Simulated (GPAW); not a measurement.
# Eigenchannels: disilanedithiol between two Pt chains

The transmission of disilanedithiol between two Pt chains is taken apart here into eigenchannels, independent ways through the junction (PBE in GPAW, DZP basis). They are numbered by size at each energy, so that one number can stand for different waves at different energies. The atoms stand where they were built, without relaxation. Spin–orbit coupling is left out. Both spins are treated alike.

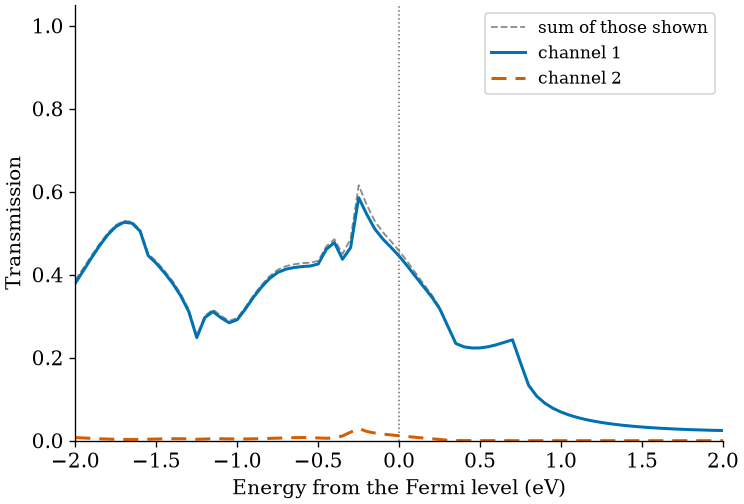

At the Fermi level channel 1, channel 2 and channel 3 pass 0.44, 0.01 and 0.00 of an electron wave for each spin; at low temperature practically all the current takes one of them. The leads are straight, evenly spaced chains, which a free chain of such atoms needn't be.

Unless a measurement is named, the values are calculated.

Run time: 4.7 min on 1 thread of Intel Xeon Platinum 8375C at 2.90GHz (Ice Lake), shared host (GPAW, transmission, PBE, LCAO, SiH2Pt7S, 22 atoms, k-mesh 1×1×2, basis dzp, transverse mesh 1×1).
